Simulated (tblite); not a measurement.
## Run report: C$_{5}$H$_{13}$NSi$_{3}$, geometry relaxation (part 1 of 3)

System: C$_{5}$H$_{13}$NSi$_{3}$.
Method: GFN2-xTB geometry optimisation, gas phase (tblite 0.8.0).

It belongs to a series of runs on one base structure; here: SiH2 inserted into a C-Si bond.

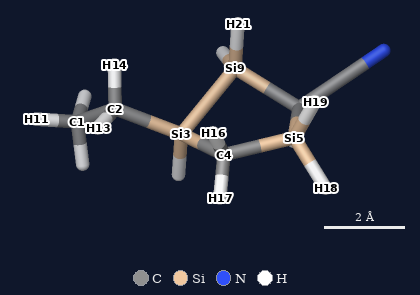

Fig. 1: The starting structure (stick view, seen at a tilt; atoms are numbered from 1 in the order of the input). Bond lengths as drawn: C–C 1.44 to 1.53 Å, C–H 1.10 to 1.13 Å, C–N 1.15 Å, C–Si 1.83 to 1.89 Å, H–Si 1.45 to 1.48 Å and Si–Si 2.26 Å.

## Summary

| quantity | value |
| --- | --- |
| outcome | converged |
| total energy | −690.5407 eV |
| hardware | 1 CPU thread, shared host |
| wall time | 4.8 s |
| peak memory | 0.18 GiB |

## The input
```
{"job": {"kind": "relax", "xc": "GFN2-xTB", "basis": "xTB"}, "charge": 0, "multiplicity": 1}
C      3.314900     0.481100     0.463000
C      2.287000    -0.397200    -0.257200
Si     0.686600    -0.182200     0.601700
C     -0.446300    -1.646000     0.549700
Si    -2.196600    -1.060000     0.422700
C     -2.235900     0.782500     0.444400
C     -3.429400     1.345500    -0.121500
N     -4.383400     1.787700    -0.582900
Si    -0.667000     1.251200    -0.495400
H      3.160600     1.552300     0.257100
H      4.316000     0.120300     0.181300
H      3.244500     0.364900     1.576000
H      2.686200    -1.428300    -0.215800
H      2.255100    -0.083200    -1.316100
H      0.862100     0.354400     1.954200
H     -0.247000    -2.257900    -0.337200
H     -0.315400    -2.332600     1.416600
H     -2.930600    -1.630900     1.579800
H     -2.808700    -1.599400    -0.793400
H     -2.024900     1.096700     1.504300
H     -0.840600     0.863500    -1.887500
H     -0.297400     2.636900    -0.299100
```

The first line tells a small driver script what to run in tblite; the rest is the geometry in Å.

Run as:
```bash
OMP_NUM_THREADS=1 python <driver script> task.json out
```

## What the program printed
```
step      E/eV     max force
  0    -689.76385    2.563
  1    -689.99109    0.994
  2    -690.05546    2.545
  3    -690.10243    2.459
  4    -690.17801    0.669
  5    -690.23736    0.689
  6    -690.26229    0.657
  7    -690.28260    0.391
  8    -690.30337    0.387
  9    -690.32719    0.614
 10    -690.34835    0.620
 11    -690.36382    0.368
 12    -690.37352    0.305
 13    -690.38168    0.374
 14    -690.38960    0.287
 15    -690.39526    0.180
 16    -690.39922    0.148
 17    -690.40312    0.239
 18    -690.40772    0.244
 19    -690.41243    0.252
 20    -690.41601    0.188
 21    -690.41839    0.099
 22    -690.42053    0.115
 23    -690.42315    0.151
 24    -690.42613    0.190
 25    -690.42869    0.144
 26    -690.43040    0.093
 27    -690.43158    0.114
 28    -690.43261    0.106
 29    -690.43371    0.080
 30    -690.43502    0.092
 31    -690.43663    0.115
 32    -690.43842    0.113
 33    -690.44016    0.100
 34    -690.44169    0.095
 35    -690.44303    0.085
 36    -690.44423    0.090
 37    -690.44529    0.067
 38    -690.44623    0.065
 39    -690.44716    0.076
 40    -690.44820    0.116
 41    -690.44926    0.109
 42    -690.45018    0.063
 43    -690.45098    0.070
 44    -690.45184    0.082
 45    -690.45294    0.101
 46    -690.45422    0.084
 47    -690.45538    0.080
 48    -690.45619    0.055
 49    -690.45673    0.063
 50    -690.45720    0.055
 51    -690.45776    0.062
 52    -690.45842    0.077
 53    -690.45913    0.072
 54    -690.45982    0.078
 55    -690.46047    0.070
 56    -690.46117    0.063
 57    -690.46197    0.080
 58    -690.46293    0.086
 59    -690.46414    0.098
 60    -690.46568    0.110
 61    -690.46747    0.117
 62    -690.46921    0.098
 63    -690.47057    0.078
 64    -690.47155    0.070
 65    -690.47240    0.123
 66    -690.47355    0.150
 67    -690.47512    0.123
 68    -690.47680    0.076
 69    -690.47765    0.069
 70    -690.47851    0.072
 71    -690.47921    0.070
 72    -690.47995    0.057
 73    -690.48072    0.061
 74    -690.48149    0.060
 75    -690.48213    0.075
 76    -690.48262    0.055
 77    -690.48302    0.043
 78    -690.48340    0.062
 79    -690.48378    0.056
 80    -690.48416    0.044
 81    -690.48453    0.042
 82    -690.48492    0.044
 83    -690.48541    0.058
 84    -690.48598    0.060
 85    -690.48653    0.072
 86    -690.48701    0.072
 87    -690.48751    0.057
 88    -690.48810    0.054
 89    -690.48878    0.077
 90    -690.48937    0.059
 91    -690.48973    0.108
 92    -690.49004    0.059
 93    -690.49038    0.049
 94    -690.49121    0.043
 95    -690.49154    0.047
 96    -690.49212    0.041
 97    -690.49250    0.043
 98    -690.49288    0.039
 99    -690.49317    0.036
100    -690.49341    0.049
101    -690.49364    0.047
102    -690.49386    0.046
103    -690.49414    0.049
104    -690.49443    0.071
105    -690.49491    0.053
106    -690.49531    0.051
107    -690.49562    0.036
108    -690.49585    0.042
109    -690.49613    0.044
110    -690.49641    0.044
111    -690.49668    0.031
112    -690.49690    0.029
113    -690.49711    0.055
114    -690.49737    0.050
115    -690.49767    0.067
116    -690.49798    0.047
117    -690.49828    0.030
118    -690.49853    0.037
119    -690.49877    0.039
120    -690.49898    0.033
121    -690.49924    0.030
122    -690.49952    0.036
123    -690.49980    0.039
124    -690.50003    0.037
125    -690.50023    0.026
126    -690.50042    0.029
127    -690.50065    0.038
128    -690.50085    0.037
129    -690.50100    0.025
130    -690.50110    0.021
131    -690.50121    0.025
132    -690.50134    0.028
133    -690.50147    0.022
134    -690.50162    0.026
135    -690.50182    0.034
136    -690.50215    0.050
137    -690.50263    0.061
138    -690.50314    0.055
139    -690.50352    0.047
140    -690.50376    0.033
141    -690.50395    0.036
142    -690.50417    0.033
143    -690.50441    0.029
144    -690.50462    0.037
145    -690.50484    0.047
146    -690.50511    0.046
147    -690.50542    0.037
148    -690.50577    0.041
149    -690.50613    0.061
150    -690.50648    0.093
151    -690.50680    0.062
152    -690.50717    0.049
153    -690.50755    0.042
154    -690.50802    0.068
155    -690.50844    0.082
156    -690.50885    0.086
157    -690.50923    0.064
158    -690.50973    0.049
159    -690.51034    0.064
160    -690.51134    0.098
161    -690.51245    0.083
162    -690.51372    0.091
163    -690.51445    0.100
164    -690.51556    0.083
165    -690.51666    0.098
166    -690.51789    0.073
167    -690.51894    0.060
168    -690.52042    0.071
169    -690.52128    0.062
170    -690.52210    0.070
171    -690.52259    0.078
172    -690.52329    0.052
173    -690.52399    0.053
174    -690.52439    0.042
175    -690.52479    0.044
176    -690.52521    0.067
177    -690.52570    0.066
178    -690.52639    0.065
179    -690.52708    0.068
180    -690.52768    0.059
181    -690.52814    0.081
182    -690.52858    0.082
183    -690.52905    0.064
184    -690.52947    0.042
185    -690.52972    0.029
186    -690.52985    0.024
187    -690.52993    0.021
188    -690.53006    0.025
189    -690.53020    0.027
190    -690.53033    0.027
191    -690.53045    0.028
192    -690.53058    0.028
193    -690.53074    0.030
194    -690.53089    0.026
195    -690.53101    0.022
196    -690.53109    0.021
197    -690.53118    0.024
198    -690.53128    0.025
199    -690.53142    0.024
200    -690.53157    0.025
201    -690.53174    0.028
202    -690.53192    0.032
203    -690.53216    0.036
204    -690.53245    0.038
205    -690.53272    0.027
206    -690.53292    0.034
207    -690.53309    0.033
208    -690.53326    0.031
209    -690.53352    0.038
210    -690.53378    0.040
211    -690.53402    0.030
212    -690.53427    0.041
213    -690.53458    0.052
214    -690.53514    0.062
215    -690.53579    0.062
216    -690.53662    0.050
217    -690.53739    0.051
218    -690.53797    0.067
219    -690.53835    0.071
220    -690.53887    0.045
221    -690.53930    0.043
222    -690.53960    0.041
223    -690.53984    0.042
224    -690.54006    0.027
225    -690.54020    0.023
226    -690.54033    0.023
227    -690.54042    0.023
228    -690.54050    0.020
229    -690.54056    0.017
230    -690.54060    0.013
231    -690.54063    0.015
232    -690.54066    0.007
```

## Trajectory as extended XYZ (Å, eV, eV/Å), 22 of the 233 frames kept, from step=0 to step=232
```
22
Properties=species:S:1:pos:R:3:forces:R:3 step=0 energy=-689.76385
C     3.3149    0.4811    0.4630    0.3730  -0.1690   0.7140
C     2.2870   -0.3972   -0.2572    1.8220  -0.2190  -0.4560
Si    0.6866   -0.1822    0.6017   -0.4360   0.6800   0.4980
C    -0.4463   -1.6460    0.5497    0.5210  -1.7980   0.5420
Si   -2.1966   -1.0600    0.4227   -1.7640  -1.8210   0.3760
C    -2.2359    0.7825    0.4444   -0.4610   1.4720   0.5150
C    -3.4294    1.3455   -0.1215    0.3990  -0.1020   0.6540
N    -4.3834    1.7877   -0.5829    0.3050  -0.1370   0.0520
Si   -0.6670    1.2512   -0.4954    0.3870   0.6490  -0.5830
H     3.1606    1.5523    0.2571    0.2670  -0.5670  -0.0910
H     4.3160    0.1203    0.1813   -0.2160   0.6720   0.0280
H     3.2445    0.3649    1.5760    0.0400   0.0060  -0.9460
H     2.6862   -1.4283   -0.2158   -0.3650   0.3790  -0.1500
H     2.2551   -0.0832   -1.3161   -0.0030  -0.3080   0.4310
H     0.8621    0.3544    1.9542    0.0970  -0.2260   0.3340
H    -0.2470   -2.2579   -0.3372    0.1400   0.0730   0.2100
H    -0.3154   -2.3326    1.4166   -0.0830   0.4130  -0.5890
H    -2.9306   -1.6309    1.5798   -0.0040   0.1980  -0.1450
H    -2.8087   -1.5994   -0.7934   -0.0390   0.0750  -0.0970
H    -2.0249    1.0967    1.5043   -0.6890   0.0460  -0.8440
H    -0.8406    0.8635   -1.8875   -0.1140   0.2160  -0.2750
H    -0.2974    2.6369   -0.2991   -0.1750   0.4660  -0.1810
22
Properties=species:S:1:pos:R:3:forces:R:3 step=11 energy=-690.36382
C     3.4104    0.4696    0.4646   -0.0080  -0.0050  -0.0010
C     2.3735   -0.4151   -0.2227    0.0150   0.0540   0.0460
Si    0.6741   -0.1596    0.6086    0.1550   0.0190  -0.1260
C    -0.4630   -1.6990    0.5708    0.0020   0.0110  -0.0410
Si   -2.2959   -1.1656    0.4643    0.1300   0.0850  -0.0850
C    -2.2386    0.7620    0.4379    0.0800  -0.0510  -0.1460
C    -3.4133    1.3114   -0.1202   -0.2560   0.2230   0.1410
N    -4.3630    1.7939   -0.5496    0.1040  -0.1220  -0.0680
Si   -0.6672    1.3434   -0.5260    0.0400  -0.0150  -0.0050
H     3.2151    1.5154    0.2332   -0.0220  -0.0230   0.0620
H     4.4365    0.2538    0.1740   -0.0530  -0.1170  -0.1780
H     3.3478    0.3402    1.5408    0.0520   0.0340   0.0690
H     2.6745   -1.4638   -0.1942    0.0670   0.0960   0.0800
H     2.3068   -0.1348   -1.2762    0.0660  -0.0910   0.0200
H     0.8883    0.2038    2.0226    0.0270  -0.0460   0.0780
H    -0.1995   -2.2999   -0.2950   -0.0930  -0.0140  -0.1780
H    -0.3020   -2.3655    1.4099   -0.0030   0.0320   0.2140
H    -3.0629   -1.6276    1.6212   -0.0480  -0.0120   0.0180
H    -2.8850   -1.6057   -0.8029   -0.0420  -0.0550   0.0380
H    -2.1427    1.1339    1.4623   -0.0660  -0.0290  -0.0090
H    -0.8831    1.0397   -1.9502   -0.0150   0.0700   0.0400
H    -0.4215    2.7891   -0.4286   -0.1320  -0.0460   0.0310
22
Properties=species:S:1:pos:R:3:forces:R:3 step=22 energy=-690.42053
C     3.4474    0.4737    0.4589    0.0590   0.0010   0.0160
C     2.4056   -0.4231   -0.1926    0.0000  -0.0050  -0.0080
Si    0.6891   -0.1526    0.5869   -0.0400   0.0040   0.0400
C    -0.4752   -1.6837    0.5543    0.0980  -0.0090   0.0050
Si   -2.3067   -1.1519    0.4457    0.0020  -0.0450   0.0400
C    -2.2570    0.7709    0.4208   -0.0440   0.0050   0.0000
C    -3.4407    1.3276   -0.1208    0.0650  -0.0600   0.0700
N    -4.3896    1.7732   -0.5859   -0.0390   0.0160  -0.0390
Si   -0.6823    1.3670   -0.5231    0.0320  -0.0040   0.0330
H     3.2393    1.5230    0.2649   -0.0340   0.0090  -0.0240
H     4.4375    0.2435    0.0744    0.0860   0.0460  -0.0110
H     3.4589    0.3298    1.5360    0.0340  -0.0240   0.0190
H     2.7294   -1.4596   -0.0976   -0.0560  -0.0250   0.0410
H     2.3803   -0.2041   -1.2604   -0.0320  -0.0480  -0.0380
H     0.9142    0.1253    2.0314   -0.0190   0.0320  -0.1090
H    -0.2454   -2.3172   -0.3017    0.0020   0.0440  -0.0160
H    -0.3018   -2.3129    1.4267   -0.0790   0.0400  -0.0200
H    -3.0818   -1.6070    1.6049    0.0030   0.0120   0.0160
H    -2.9237   -1.6545   -0.7828   -0.0070   0.0130  -0.0300
H    -2.1639    1.1121    1.4590   -0.0450   0.0100  -0.0870
H    -0.8961    1.1166   -1.9584    0.0110   0.0010   0.0420
H    -0.5477    2.8232   -0.3962    0.0030  -0.0120   0.0600
22
Properties=species:S:1:pos:R:3:forces:R:3 step=33 energy=-690.44016
C     3.4826    0.4654    0.4327   -0.0070   0.0160   0.0300
C     2.4269   -0.4525   -0.1738    0.0000   0.0000   0.0210
Si    0.6990   -0.1380    0.5780   -0.0290   0.0190   0.0580
C    -0.4739   -1.6662    0.5385    0.0230   0.0530   0.0270
Si   -2.3135   -1.1508    0.4384    0.0250  -0.0970   0.0010
C    -2.2846    0.7671    0.4049   -0.0060  -0.0140   0.0100
C    -3.4670    1.3067   -0.1531   -0.0130   0.0240   0.0010
N    -4.4166    1.7480   -0.6220    0.0060  -0.0240  -0.0270
Si   -0.6928    1.3856   -0.4917    0.0280   0.0190   0.0050
H     3.2289    1.5114    0.2744   -0.0320   0.0010  -0.0610
H     4.4662    0.2869   -0.0004   -0.0440  -0.0310  -0.0260
H     3.5550    0.3072    1.5055    0.0070  -0.0400   0.0260
H     2.7175   -1.4903   -0.0066    0.0390  -0.0010   0.0150
H     2.4152   -0.3081   -1.2553   -0.0530  -0.0060   0.0060
H     0.9156    0.1787    2.0141   -0.0050  -0.0200  -0.0760
H    -0.2354   -2.2959   -0.3197   -0.0160   0.0230   0.0740
H    -0.3248   -2.2872    1.4205    0.0310  -0.0240  -0.0650
H    -3.0741   -1.5979    1.6134    0.0230   0.0050  -0.0280
H    -2.9395   -1.6610   -0.7838    0.0050   0.0020  -0.0020
H    -2.2252    1.1097    1.4422   -0.0060   0.0360   0.0080
H    -0.8825    1.1680   -1.9331    0.0030   0.0470   0.0090
H    -0.5874    2.8328   -0.2789    0.0250   0.0130  -0.0040
22
Properties=species:S:1:pos:R:3:forces:R:3 step=44 energy=-690.45184
C     3.4796    0.4529    0.4055   -0.0160   0.0100  -0.0020
C     2.4153   -0.4891   -0.1442   -0.0040   0.0260  -0.0030
Si    0.6931   -0.1203    0.5974    0.0610   0.0000  -0.0410
C    -0.4610   -1.6543    0.5472   -0.0220   0.0390  -0.0150
Si   -2.3034   -1.1570    0.4379    0.0160   0.0000  -0.0020
C    -2.2991    0.7687    0.3991    0.0020  -0.0500   0.0000
C    -3.4793    1.2809   -0.1909    0.0080   0.0380  -0.0030
N    -4.4260    1.7016   -0.6840    0.0130  -0.0330  -0.0220
Si   -0.6945    1.4204   -0.4577    0.0340  -0.0220   0.0130
H     3.1924    1.4905    0.2502    0.0210   0.0130  -0.0310
H     4.4417    0.2855   -0.0770   -0.0260   0.0030  -0.0070
H     3.6082    0.2972    1.4739   -0.0090   0.0050   0.0070
H     2.7218   -1.5156    0.0664   -0.0720   0.0180  -0.0180
H     2.3812   -0.3896   -1.2306    0.0010  -0.0290   0.0050
H     0.9210    0.2237    2.0156   -0.0040  -0.0160   0.0800
H    -0.2137   -2.2565   -0.3265   -0.0070  -0.0240   0.0300
H    -0.2925   -2.2962    1.4096   -0.0260  -0.0050  -0.0310
H    -3.0575   -1.6142    1.6109   -0.0010   0.0070  -0.0040
H    -2.9288   -1.6653   -0.7877    0.0320   0.0060   0.0270
H    -2.2756    1.1230    1.4343    0.0040  -0.0050   0.0030
H    -0.8666    1.2747   -1.9085    0.0000   0.0070  -0.0090
H    -0.5669    2.8583   -0.1963   -0.0050   0.0120   0.0220
```

Hardware used: one thread of Arm Neoverse N1. The machine was shared with other jobs.
